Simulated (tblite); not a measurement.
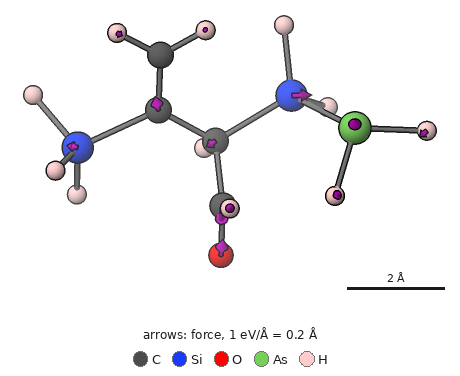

Starting geometry of C4H11AsOSi2 with the computed forces as purple arrows. The picture is a ball-and-stick view, seen at a tilt.

Method: tblite, GFN2-xTB geometry optimisation, gas phase. 

Is this structure relaxed? If not, where do the atoms go?

It isn't relaxed: the largest force vector, on a C atom, is 3.70 eV/Å. The final displacements have little in common with the starting forces (cosine between the two patterns 0.10). Over 261 geometry steps the energy falls by 1.405 eV. The atom that moves furthest after the best rigid fit is an H atom (2.60 Å). Largest moves by element: H 2.60 Å, O 2.29 Å, Si 1.18 Å, C 1.02 Å, As 0.38 Å. Among the contacts that change: As–O 4.308 → 2.810 Å, C–Si 1.843 → 1.938 Å, As–H 1.563 → 1.490 Å, As–H 1.550 → 1.510 Å. Bond angles that change, for instance: H–As–H 108.3° → 89.4°, Si–As–H 112.0° → 93.2°, Si–As–H 110.6° → 92.3°. Among other motions, groups turn about C–C by about 95°, C–C by about 70°, C–Si by about 45°.

The GFN2-xTB geometry optimisation behind this (19 atoms in its input) took 9 s (wall time) on one thread of Intel Xeon at 2.5 GHz, with a peak memory of 0.18 GiB. The host was shared with other jobs, which can slow a run.
